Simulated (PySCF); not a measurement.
**C$_{5}$H$_{2}$F$_{3}$O (SMILES O=c1cc1[C](F)C(F)F) (doublet): density, localisation and related maps**

| atom | x (Å) | y (Å) | z (Å) |
| --- | --- | --- | --- |
| O | 2.9735 | 1.3249 | -0.3277 |
| C | 2.1702 | 0.4620 | -0.2064 |
| C | 1.6649 | -0.8043 | 0.0384 |
| C | 0.6973 | 0.1393 | -0.2693 |
| C | -0.5825 | 0.5428 | -0.3379 |
| F | -0.9178 | 1.7133 | -0.9167 |
| C | -1.7401 | -0.1662 | 0.3109 |
| F | -1.5939 | -0.2397 | 1.6577 |
| F | -1.8112 | -1.4498 | -0.1185 |
| H | 1.8402 | -1.8545 | 0.0525 |
| H | -2.6951 | 0.3349 | 0.0911 |

Geometry: GFN2-xTB.

Method: UKS B3LYP, pcH-1 on C F H O, non-relativistic, mean-field spin-orbit, GIAO in PySCF 2.14.0, density-fitted response routines.

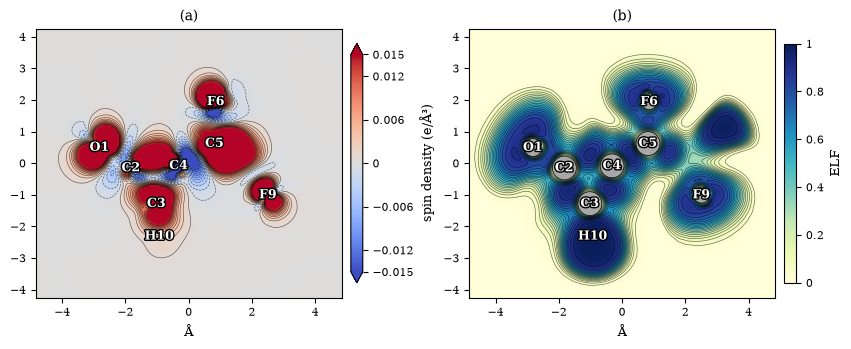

Figure 1. (a) spin density (α minus β); (b) ELF on the plane of atoms C3, C2 and C4. Grey discs cover the atomic cores in the ELF map.

Q: Describe what can be read from this map.

A: Atoms in the plane: O, C, F and H. C–O (1.19 Å): the ELF peaks at about 0.85 between the atoms: a short, multiple covalent bond. C–C (1.34 Å): the ELF peaks at about 0.95 between the atoms: a multiple bond. C–F (1.35 Å): the ELF peaks at about 0.85 between the atoms (a shared but strongly polarised pair). C–H (1.06 Å): the ELF climbs to about 1 towards the hydrogen, as it does in any bond to H: a covalent bond by its length. C–C (1.39 Å): the ELF peaks at about 0.85 between the atoms: localised, covalent bonding. The ELF also peaks beside F9, O1 and F6, away from the bonds: non-bonding electrons, paired or unpaired. The unpaired spin (1 electron) lies mostly on C5 (about 0.4), C3 (about 0.3), O1 (about 0.1) and F6 (about 0.1), in electrons by Hirshfeld's partition.

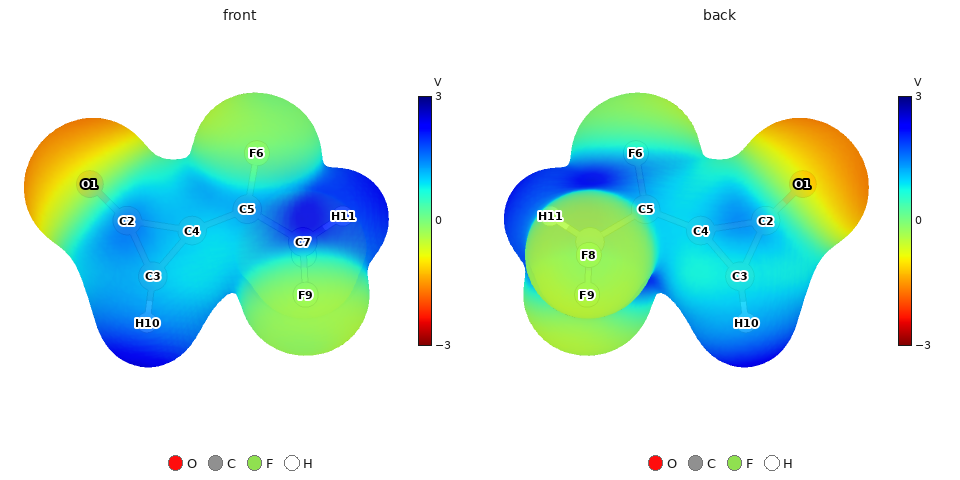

Figure 2. The electrostatic potential painted on the density surface at 0.004 e/bohr³, seen from the front and from behind; the colour scale runs from red (negative) to blue (positive).

Q: Where is the surface potential most negative and most positive?

A: The most negative region (about −1.6 V) lies over O1, the most positive (about +2.4 V) over C7 and H10. O1 is a likely acceptor of a hydrogen bond.

Cost: the PySCF run behind this (11 atoms in its input) took 47 s on one thread of Arm Neoverse V2, with a peak memory of 0.88 GiB. The host was shared, so the time is rough.
